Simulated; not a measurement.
# The F-CC-F chair bilayer (AA) between two gates, part 3 of 4

Aim: charge, voltage and capacitance of the F-CC-F chair bilayer (AA) in a field-effect set-up.

Plane-wave DFT, PBE-D3(BJ), built-in PAW.

So far. Step 7 (Gated layer, added electrons -8×10¹³ per cm²): Against the uncharged case this takes -5.83 V.

## 8. Gated layer, added electrons 15×10¹³ per cm²

input.yaml

```yaml
crystal:
  lattice:
    - [2.5978510607, 0.0, 0.0]
    - [-1.2989255304, 2.2498050139, 0.0]
    - [0.0, 0.0, 48.1736008508]
  atoms:
    - { symbol: F, position: [0.6666666667, 0.3333333333, 0.4047860167] }
    - { symbol: C, position: [0.6666666667, 0.3333333333, 0.4332547376] }
    - { symbol: C, position: [0.3333333333, 0.6666666667, 0.4434710898] }
    - { symbol: F, position: [0.3333333333, 0.6666666667, 0.4719334672] }
    - { symbol: F, position: [0.6666666667, 0.3333333333, 0.5280665328] }
    - { symbol: C, position: [0.6666666667, 0.3333333333, 0.5565289102] }
    - { symbol: C, position: [0.3333333333, 0.6666666667, 0.5667452624] }
    - { symbol: F, position: [0.3333333333, 0.6666666667, 0.5952139833] }
  periodic: [true, true, false]
  symmetry: { detect: true }
total_charge: -0.08767
kpoints:
  mp_grid: { grid: [48, 48, 1] }
  band_path:
    path: [[0, 0, 0], [0.5, 0, 0], [0.33333333, 0.33333333, 0], [0, 0, 0]]
    npoints: 16
hamiltonian:
  xc: pbe
  dispersion: d3bj
scf:
  occupations: { method: fermi_dirac, width: 0.05 }
  convergence: { dr2_threshold: 1.0e-10 }
output:
  forces: true
  eigenvalues: true
  dos: { projected: true, e_range: [-3, 3], de: 0.01 }
  write_potential: true
  write_density: true
  volumetric_format: npy
  elf: true
external_charges:
  - { charge: 0, barrier: 10, axis: 3, height: 33.174, sigma: 0.25 }
  - { charge: 0.043835, axis: 3, height: 34.674, sigma: 0.5 }
  - { charge: 0, barrier: 10, axis: 3, height: 15.0, sigma: 0.25 }
  - { charge: 0.043835, axis: 3, height: 13.5, sigma: 0.5 }
```

Launch:

```sh
$ dft run input.yaml --threads 4 --pin off --max-ram 6144MiB --backend cpu --events-out ev --progress --plain --runs-dir out
```

Numbers of over 12 decimals in the logs are rounded to 6 here.

What it wrote:

```text
[...]
Crystal: 8 atoms, lattice volume = 281.558 Å³
Basis set: ecut = 420 eV, 5651 PW (Γ), exchange–correlation on 36×36×648 points (8 copies of the dense FFT grid, shifted against one another)
Bands: 31, of which v1, the nominal top of the filled ones, is band 22 counted from 1 (21 counted from 0)
Symmetry: 6 space group operations
k-points: 217 of 2304 (time reversal used)
[...]
--- Band table (eV; the first three rows and the last of 217) ---
  k-point 0: bands = [... 18 lower, -0.1145, -0.1145, -0.1082, -0.1082, 2.8945, 3.1423, 4.5539, 4.5786, ... 5 higher]
  k-point 1: bands = [... 18 lower, -0.1478, -0.1413, -0.1261, -0.1197, 2.9205, 3.1680, 4.5675, 4.5928, ... 5 higher]
  k-point 2: bands = [... 18 lower, -0.2441, -0.2369, -0.1602, -0.1531, 2.9950, 3.2416, 4.6081, 4.6350, ... 5 higher]
  k-point 216: bands = [... 18 lower, -3.6977, -3.6977, -3.2079, -3.1279, 8.7181, 8.7181, 8.9081, 8.9081, ... 5 higher]
[key lines of the parts left out:]
SCF converged after 12 iterations
Free energy (F): -4233.330988 eV
Fermi energy:    3.326915 eV
```

Run time: 88 s. Hardware: 4 threads of Intel Xeon 6975P-C (Granite Rapids), shared host; peak memory 1.6 GiB.

Against the uncharged case this takes +9.43 V.

## 9. Gated layer, added electrons -15×10¹³ per cm²

input.yaml: that of step 8 with these lines changed.

```diff
@@ -16,3 +16,3 @@
   symmetry: { detect: true }
-total_charge: -0.08767
+total_charge: 0.08767
 kpoints:
@@ -38,4 +38,4 @@
   - { charge: 0, barrier: 10, axis: 3, height: 33.174, sigma: 0.25 }
-  - { charge: 0.043835, axis: 3, height: 34.674, sigma: 0.5 }
+  - { charge: -0.043835, axis: 3, height: 34.674, sigma: 0.5 }
   - { charge: 0, barrier: 10, axis: 3, height: 15.0, sigma: 0.25 }
-  - { charge: 0.043835, axis: 3, height: 13.5, sigma: 0.5 }
+  - { charge: -0.043835, axis: 3, height: 13.5, sigma: 0.5 }
```

What it wrote:

```text
[...]
Crystal: 8 atoms, lattice volume = 281.558 Å³
Basis set: ecut = 420 eV, 5651 PW (Γ), exchange–correlation on 36×36×648 points (8 copies of the dense FFT grid, shifted against one another)
Bands: 30, of which v1, the nominal top of the filled ones, is band 22 counted from 1 (21 counted from 0)
Symmetry: 6 space group operations
k-points: 217 of 2304 (time reversal used)
[...]
k-point 0: bands = [... 18 lower, -15.5674, -15.5674, -15.5619, -15.5619, -12.4366, -12.1589, -8.2120, -8.2120, ... 4 higher]
  k-point 1: bands = [... 18 lower, -15.5993, -15.5937, -15.5784, -15.5728, -12.4098, -12.1315, -8.2060, -8.2025, ... 4 higher]
  k-point 2: bands = [... 18 lower, -15.6915, -15.6854, -15.6106, -15.6045, -12.3327, -12.0531, -8.1896, -8.1863, ... 4 higher]
  k-point 216: bands = [... 18 lower, -18.9886, -18.9886, -18.5109, -18.4528, -6.6836, -6.6836, -6.4969, -6.4969, ... 4 higher]
[key lines of the parts left out:]
SCF converged after 10 iterations
Free energy (F): -4232.264056 eV
Fermi energy:    -15.665695 eV
```

Elapsed: 81 s, on 4 threads; peak memory 1.6 GiB.

Against the uncharged case this takes -9.56 V.

## 10. The series together

This step: plane-wave DFT, PBE-D3(BJ), built-in PAW; charging by gates.

The potential behind each gate is read from every run and counted from the uncharged case.

Voltage on the gate against the layer's Fermi level, from the uncharged case, mean of the two gates. Table of gate voltage by added electrons:

| added electrons (10¹³ per cm²) | gate voltage (V) |
| --- | --- |
| -15.0 | -9.56 |
| -8.0 | -5.83 |
| -3.0 | -3.14 |
| 0.0 | 0 |
| 3.0 | 3.18 |
| 8.0 | 5.91 |
| 15.0 | 9.43 |

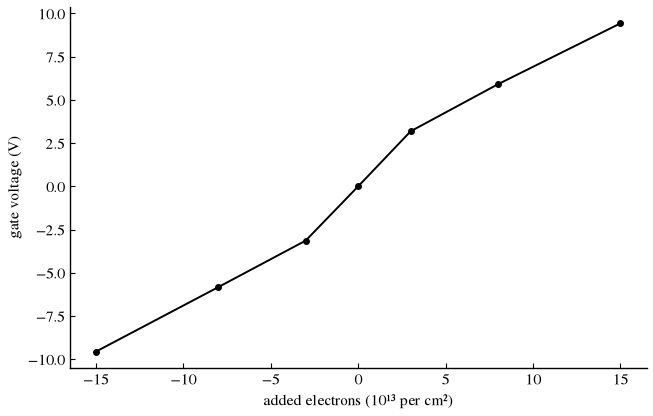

Gate voltage against added electrons.

Charge step over voltage step between neighbouring densities. Total capacitance against added electrons:

| added electrons (10¹³ per cm²) | total capacitance (µF/cm²) |
| --- | --- |
| -11.50 | 3.01 |
| -5.50 | 2.98 |
| -1.50 | 1.53 |
| 1.50 | 1.51 |
| 5.50 | 2.94 |
| 11.50 | 3.19 |

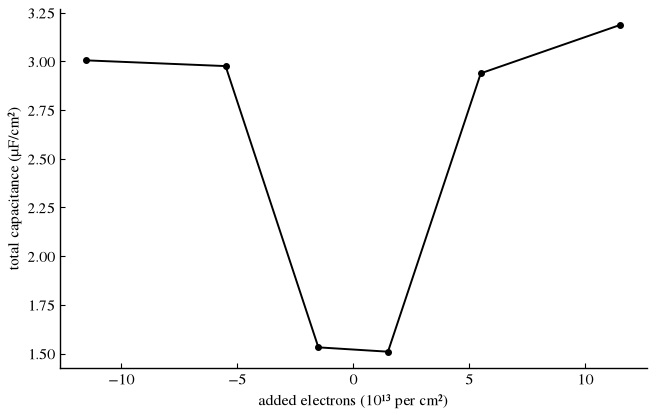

Total capacitance against added electrons.

By hand: 10¹³ electrons per cm² are 0.001 e/Å², which by Gauss's law end a field of 0.181 V/Å. At 15×10¹³ holes per cm², shared by two gates, the field towards a gate is 1.357 V/Å, which over the 6 Å from the outer atoms would drop 8.14 V; the run needs 9.56 V.

## 11. Relaxing the charged layer, added electrons -15×10¹³ per cm²

This step: plane-wave DFT, PBE-D3(BJ), built-in PAW.

The charge changes the bonds and the gates pull on the outer atoms, so the atoms are relaxed, with one height held.

input.yaml, the sections that differ from step 9:

```yaml
kpoints:
  mp_grid: { grid: [24, 24, 1] }
scf:
  occupations: { method: fermi_dirac, width: 0.05 }
  convergence: { dr2_threshold: 1.0e-09 }
relax:
  f_tol: 0.003
  max_steps: 50
  constraints: [{ site: 4, fix: z }]
output:
  write_potential: true
  write_density: true
  volumetric_format: npy
# crystal, total_charge, hamiltonian, external_charges: as in step 9
```

What it wrote:

```text
Engine: dft, x86_64-unknown-linux-gnu
Pseudopotentials: kind: paw
Pseudopotential: F, paw, valence charge 7, recommended cutoff 420 eV (normal), F.paw
Pseudopotential: C, paw, valence charge 4, recommended cutoff 420 eV (normal), C.paw
Functional definition: PBE
  parameter kappa = 0.804
  parameter beta = 0.066725
  exchange = pbe_x(kappa = kappa, mu = beta*pi^2/3)
  correlation = pbe_c(beta = beta)
Crystal: 8 atoms, lattice volume = 281.558 Å³
Basis set: ecut = 420 eV, 5651 PW (Γ), exchange–correlation on 36×36×648 points (8 copies of the dense FFT grid, shifted against one another)
Bands: 30, of which v1, the nominal top of the filled ones, is band 22 counted from 1 (21 counted from 0)
Symmetry: 6 space group operations
k-points: 61 of 576 (time reversal used)
Non-local potential: F, projectors of the file, l = 0: 2, l = 1: 2, l = 2: 1
Non-local potential: C, projectors of the file, l = 0: 2, l = 1: 2, l = 2: 1
PAW form: soft (Blöchl's): semilocal exchange-correlation on the pseudo side does not see the compensation charge
PAW one-centre angular grid: F, 110 points (default); XC on 64 Gauss nodes
PAW one-centre angular grid: C, 110 points (default); XC on 64 Gauss nodes
Initial density: superposition of atomic densities (neutral atoms: chi_scale 0, normalization atom, screened)
Initial wavefunctions: pseudopotential atomic-orbital guess
Functional: x = pbe(κ = 0.804, μ = 0.219515), c = pbe(β = 0.066725)
SCF iter   1: F=—  HF=-4233.690846 eV  |F-HF|=—  |Δ(HF+E_count)|=         —  Δρ=6.33e-2  dr2=5.21e0  ethr=3.10e-3  ⟨swp⟩=13.2  Hψ=16753  notcnv=0  defer=44
preconditioner: auto → LDOS  [metal: Δε(μ)=0.082 eV  Ē_g=18.941 eV  σ=0.050 eV  W_gap=0.37  n_scr=30 (ndim 8)  ℏωp=14.7 eV  f_vac=0.755  D(μ)=0.74/eV (n_scr^D=10)  β→1.0]
SCF iter   2: F=—  HF=-4232.997917 eV  |F-HF|=—  |Δ(HF+E_count)|=   6.93e-1  Δρ=3.89e-2  dr2=2.22e0  ethr=3.10e-3  ⟨swp⟩=4.9  Hψ=6038  notcnv=0  defer=174
SCF iter   3: F=—  HF=-4232.279180 eV  |F-HF|=—  |Δ(HF+E_count)|=   7.19e-1  Δρ=6.35e-3  dr2=5.67e-2  ethr=3.10e-3  ⟨swp⟩=3.1  Hψ=4951  notcnv=0  defer=174
SCF iter   4: F=—  HF=-4232.264039 eV  |F-HF|=—  |Δ(HF+E_count)|=   1.51e-2  Δρ=8.34e-4  dr2=1.60e-3  ethr=1.29e-4  ⟨swp⟩=3.3  Hψ=4618  notcnv=0  defer=176
SCF iter   5: F=—  HF=-4232.263577 eV  |F-HF|=—  |Δ(HF+E_count)|=   4.62e-4  Δρ=1.61e-4  dr2=6.42e-5  ethr=3.64e-6  ⟨swp⟩=3.8  Hψ=4603  notcnv=0  defer=176
SCF iter   6: F=—  HF=-4232.263851 eV  |F-HF|=—  |Δ(HF+E_count)|=   2.74e-4  Δρ=6.97e-5  dr2=8.37e-6  ethr=1.46e-7  ⟨swp⟩=3.4  Hψ=4385  notcnv=0  defer=176
SCF iter   7: F=—  HF=-4232.263857 eV  |F-HF|=—  |Δ(HF+E_count)|=   5.60e-6  Δρ=1.09e-5  dr2=2.42e-7  ethr=1.91e-8  ⟨swp⟩=3.6  Hψ=3998  notcnv=0  defer=176
[...]
relax step  15: F+E_penalty+E_count = -4232.29350739 eV  Δ(F+E_penalty+E_count) = -3.618e-3 eV  max|allowed force component| = 1.193e-2 eV/Å  Δτ_max = 0.1950 Å  (17 SCF iters, accepted)
Step failed. What follows is not a result of the run: it is the report of the last solve that finished, which converged after 17 SCF iterations.
Free energy (F): -4232.293507 eV
Harris-Foulkes:  -4232.293507 eV  (|F-HF|=6.35e-10)
Internal energy: -4232.287565 eV  (E = F + TS)
E sigma→0 (E₀):  -4232.290536 eV
Entropy (-TS):   -0.005942 eV (-0.743 meV/atom)
Fermi energy:    -14.159549 eV
--- Per-component energies (eV) ---
  E_band       = -1044.873057
  E_kinetic    = 1181.905031
  E_local      = -220680.662868  (includes V_loc(G=0)·N_el, less the net charge's constant)
  E_nonlocal   = 398.856932
  E_hartree    = 109449.675963
  E_xc         = -507.402516
  E_vxc        = -642.374530  (∫ρ·V_xc dr)
  E_paw        = -1197.236396  (= ΣΔE_a)
  E_vpaw       = -288.752910  (= ΣTr[D̂ρ^β])
  E_aug_tail   = 0.008256  (compensation charges beyond the density's cutoff)
  E_net_charge = -0.716463  (net-charge term, which sets the zero of the potential)
  E_vnet       = 717.726772  (what that term's constant and any electrons beyond the count give E_band)
  E_ewald      = 107123.275871
  E_disp       = -0.605106  (pairwise vdW)
  E_ext_elec   = -630.931870  (electrons and external charges)
  E_ext_ions   = 632.192203  (ions and external charges)
  E_ext_chg    = -0.646603  (external charges among themselves)
  E_smearing   = -0.005942  (= −TS)
  E_closure    = 0.000000  (closes the sum)
  Σ components = -4232.293507   (vs F -4232.293507, Δ=0.00e0)
--- Forces (eV/Å), atoms and charges each counted from 1 ---
  atom   1  F      0.00000000     0.00000000    -0.00049859
  atom   2  C     -0.00000000    -0.00000000    -0.00492810
  atom   3  C      0.00000000     0.00000000    -0.00075225
  atom   4  F      0.00000000    -0.00000000    -0.01193463
  atom   5  F      0.00000000     0.00000000     0.02545671
  atom   6  C     -0.00000000    -0.00000000    -0.00274215
  atom   7  C      0.00000000     0.00000000     0.00078069
  atom   8  F     -0.00000000     0.00000000    -0.00191101
  external charge   1     0.00000000     0.00000000     0.00000309
  external charge   2     0.00000000     0.00000000    -0.02974844
  external charge   3     0.00000000     0.00000000    -0.00344669
  external charge   4     0.00000000     0.00000000     0.02974945
  max |Σ_I F_I| component, the external charges' with the atoms': 2.81e-5 eV/Å
--- Band table (eV; the first three rows and the last of 61) ---
  k-point 0: bands = [... 18 lower, -14.0558, -14.0558, -14.0556, -14.0556, -10.8207, -10.7564, -6.8975, -6.7309, ... 4 higher]
  k-point 1: bands = [... 18 lower, -14.1830, -14.1827, -14.0999, -14.0996, -10.7164, -10.6503, -6.8654, -6.7087, ... 4 higher]
  k-point 2: bands = [... 18 lower, -14.5183, -14.5181, -14.2206, -14.2203, -10.4503, -10.3810, -6.8098, -6.6501, ... 4 higher]
  k-point 60: bands = [... 18 lower, -17.6145, -17.6144, -17.0424, -17.0418, -5.1898, -5.1832, -4.8238, -4.8196, ... 4 higher]
End of that report.
Error: external_charges[3], a sheet, lies 3.80 Å from atom 0 (F), within 0.96 Å plus six of its widths, and a PAW file's own terms there do not include the sheet; place the sheet farther away
```

Run time: 3.5 min. Hardware: 4 threads; peak memory 0.91 GiB.

The run ended with an error.

The program's message: “Error: external_charges[3], a sheet, lies 3.80 Å from atom 0 (F), within 0.96 Å plus six of its widths, and a PAW file's own terms there do not include the sheet; place the sheet farther away”

## 12. Relaxing the charged layer, added electrons 15×10¹³ per cm²

input.yaml: that of step 11 with these lines changed.

```diff
@@ -16,3 +16,3 @@
   symmetry: { detect: true }
-total_charge: 0.08767
+total_charge: -0.08767
 kpoints:
@@ -31,5 +31,5 @@
   - { charge: 0, barrier: 10, axis: 3, height: 33.174, sigma: 0.25 }
-  - { charge: -0.043835, axis: 3, height: 34.674, sigma: 0.5 }
+  - { charge: 0.043835, axis: 3, height: 34.674, sigma: 0.5 }
   - { charge: 0, barrier: 10, axis: 3, height: 15.0, sigma: 0.25 }
-  - { charge: -0.043835, axis: 3, height: 13.5, sigma: 0.5 }
+  - { charge: 0.043835, axis: 3, height: 13.5, sigma: 0.5 }
 output:
```

What it wrote:

```text
Engine: dft, x86_64-unknown-linux-gnu
Pseudopotentials: kind: paw
Pseudopotential: F, paw, valence charge 7, recommended cutoff 420 eV (normal), F.paw
Pseudopotential: C, paw, valence charge 4, recommended cutoff 420 eV (normal), C.paw
Functional definition: PBE
  parameter kappa = 0.804
  parameter beta = 0.066725
  exchange = pbe_x(kappa = kappa, mu = beta*pi^2/3)
  correlation = pbe_c(beta = beta)
Crystal: 8 atoms, lattice volume = 281.558 Å³
Basis set: ecut = 420 eV, 5651 PW (Γ), exchange–correlation on 36×36×648 points (8 copies of the dense FFT grid, shifted against one another)
Bands: 31, of which v1, the nominal top of the filled ones, is band 22 counted from 1 (21 counted from 0)
Symmetry: 6 space group operations
k-points: 61 of 576 (time reversal used)
Non-local potential: F, projectors of the file, l = 0: 2, l = 1: 2, l = 2: 1
Non-local potential: C, projectors of the file, l = 0: 2, l = 1: 2, l = 2: 1
PAW form: soft (Blöchl's): semilocal exchange-correlation on the pseudo side does not see the compensation charge
PAW one-centre angular grid: F, 110 points (default); XC on 64 Gauss nodes
PAW one-centre angular grid: C, 110 points (default); XC on 64 Gauss nodes
Initial density: superposition of atomic densities (neutral atoms: chi_scale 0, normalization atom, screened)
Initial wavefunctions: pseudopotential atomic-orbital guess
Functional: x = pbe(κ = 0.804, μ = 0.219515), c = pbe(β = 0.066725)
SCF iter   1: F=—  HF=-4234.923654 eV  |F-HF|=—  |Δ(HF+E_count)|=         —  Δρ=6.38e-2  dr2=5.46e0  ethr=3.10e-3  ⟨swp⟩=12.2  Hψ=15005  notcnv=0  defer=32
preconditioner: auto → LDOS  [insulator: Δε(μ)=0.180 eV  Ē_g=19.064 eV  σ=0.050 eV  W_gap=0.71  n_scr=30 (ndim 8)  ℏωp=14.7 eV  f_vac=0.750  D(μ)=0.23/eV (n_scr^D=4)  ε∞_Penn≈1.6  β→1.0]
SCF iter   2: F=—  HF=-4234.679484 eV  |F-HF|=—  |Δ(HF+E_count)|=   2.44e-1  Δρ=5.08e-2  dr2=4.78e0  ethr=3.10e-3  ⟨swp⟩=4.7  Hψ=5629  notcnv=0  defer=171
SCF iter   3: F=—  HF=-4233.487464 eV  |F-HF|=—  |Δ(HF+E_count)|=    1.19e0  Δρ=1.50e-2  dr2=6.01e-1  ethr=3.10e-3  ⟨swp⟩=4.1  Hψ=5437  notcnv=0  defer=171
SCF iter   4: F=—  HF=-4233.336450 eV  |F-HF|=—  |Δ(HF+E_count)|=   1.51e-1  Δρ=3.42e-3  dr2=2.62e-2  ethr=1.36e-3  ⟨swp⟩=3.0  Hψ=3944  notcnv=0  defer=173
SCF iter   5: F=—  HF=-4233.330780 eV  |F-HF|=—  |Δ(HF+E_count)|=   5.67e-3  Δρ=5.99e-4  dr2=1.17e-3  ethr=5.95e-5  ⟨swp⟩=3.7  Hψ=4620  notcnv=0  defer=171
SCF iter   6: F=—  HF=-4233.330719 eV  |F-HF|=—  |Δ(HF+E_count)|=   6.02e-5  Δρ=1.85e-4  dr2=8.25e-5  ethr=2.64e-6  ⟨swp⟩=3.3  Hψ=4388  notcnv=0  defer=171
SCF iter   7: F=—  HF=-4233.330997 eV  |F-HF|=—  |Δ(HF+E_count)|=   2.77e-4  Δρ=3.51e-5  dr2=6.03e-6  ethr=1.87e-7  ⟨swp⟩=3.0  Hψ=3921  notcnv=0  defer=171
[...]
relax step  14: F+E_penalty+E_count = -4233.35870694 eV  Δ(F+E_penalty+E_count) = -2.835e-3 eV  max|allowed force component| = 1.082e-2 eV/Å  Δτ_max = 0.1951 Å  (10 SCF iters, accepted)
Step failed. What follows is not a result of the run: it is the report of the last solve that finished, which converged after 10 SCF iterations.
Free energy (F): -4233.358707 eV
Harris-Foulkes:  -4233.358707 eV  (|F-HF|=1.52e-9)
Internal energy: -4233.355890 eV  (E = F + TS)
E sigma→0 (E₀):  -4233.357298 eV
Entropy (-TS):   -0.002817 eV (-0.352 meV/atom)
Fermi energy:    1.927232 eV
--- Per-component energies (eV) ---
  E_band       = -487.169349
  E_kinetic    = 1183.039053
  E_local      = -223205.343501  (includes V_loc(G=0)·N_el, less the net charge's constant)
  E_nonlocal   = 399.004288
  E_hartree    = 111078.123942
  E_xc         = -508.679511
  E_vxc        = -644.039446  (∫ρ·V_xc dr)
  E_paw        = -1197.409339  (= ΣΔE_a)
  E_vpaw       = -288.944755  (= ΣTr[D̂ρ^β])
  E_aug_tail   = 0.008273  (compensation charges beyond the density's cutoff)
  E_net_charge = -0.716463  (net-charge term, which sets the zero of the potential)
  E_vnet       = -720.592623  (what that term's constant and any electrons beyond the count give E_band)
  E_ewald      = 108018.607959
  E_disp       = -0.605588  (pairwise vdW)
  E_ext_elec   = 633.453803  (electrons and external charges)
  E_ext_ions   = -632.192203  (ions and external charges)
  E_ext_chg    = -0.646603  (external charges among themselves)
  E_smearing   = -0.002817  (= −TS)
  E_closure    = 0.000000  (closes the sum)
  Σ components = -4233.358707   (vs F -4233.358707, Δ=0.00e0)
--- Forces (eV/Å), atoms and charges each counted from 1 ---
  atom   1  F     -0.00000000     0.00000000    -0.00781194
  atom   2  C     -0.00000000    -0.00000000     0.00389137
  atom   3  C      0.00000000     0.00000000    -0.00337772
  atom   4  F     -0.00000000    -0.00000000    -0.00668978
  atom   5  F      0.00000000     0.00000000     0.02303720
  atom   6  C     -0.00000000    -0.00000000     0.00411992
  atom   7  C      0.00000000     0.00000000    -0.01082467
  atom   8  F     -0.00000000    -0.00000000     0.00304907
  external charge   1     0.00000000     0.00000000     0.00082621
  external charge   2     0.00000000     0.00000000    -0.02974030
  external charge   3     0.00000000     0.00000000    -0.00621950
  external charge   4     0.00000000     0.00000000     0.02973845
  max |Σ_I F_I| component, the external charges' with the atoms': 1.68e-6 eV/Å
--- Band table (eV; the first three rows and the last of 61) ---
  k-point 0: bands = [... 18 lower, -1.4987, -1.4987, -1.4580, -1.4580, 1.5888, 1.6437, 3.4044, 5.9149, ... 5 higher]
  k-point 1: bands = [... 18 lower, -1.6242, -1.5836, -1.5427, -1.5021, 1.6886, 1.7444, 3.4582, 5.9119, ... 5 higher]
  k-point 2: bands = [... 18 lower, -1.9556, -1.9153, -1.6634, -1.6228, 1.9451, 2.0020, 3.6155, 5.9319, ... 5 higher]
  k-point 60: bands = [... 18 lower, -4.9868, -4.9547, -4.4765, -4.4370, 7.0876, 7.1338, 7.4749, 7.5029, ... 5 higher]
End of that report.
Error: external_charges[3], a sheet, lies 3.92 Å from atom 0 (F), within 0.96 Å plus six of its widths, and a PAW file's own terms there do not include the sheet; place the sheet farther away
```

Run time: 2.8 min. Hardware: 4 threads; peak memory 0.9 GiB.

The run ended with an error before the relaxation met all its tests.

The program's message: “Error: external_charges[3], a sheet, lies 3.92 Å from atom 0 (F), within 0.96 Å plus six of its widths, and a PAW file's own terms there do not include the sheet; place the sheet farther away”

(Part 3 of 4 ends here.)

[Logs are printed without paths, hosts, clocks, repeated set-up lines and the standing remarks that a program may print on its own settings, such as how far it seeks lower states.]

[Hosts, paths, dates, database ids (printed as entryN), source tags and the programs' standing remarks are cut or masked in the printed files.]

[Maps of the electrostatic potential energy from the program leave out the sawtooth potential of an applied field or a dipole correction, so their vacuum need not be flat; planar profiles and work functions include it.]
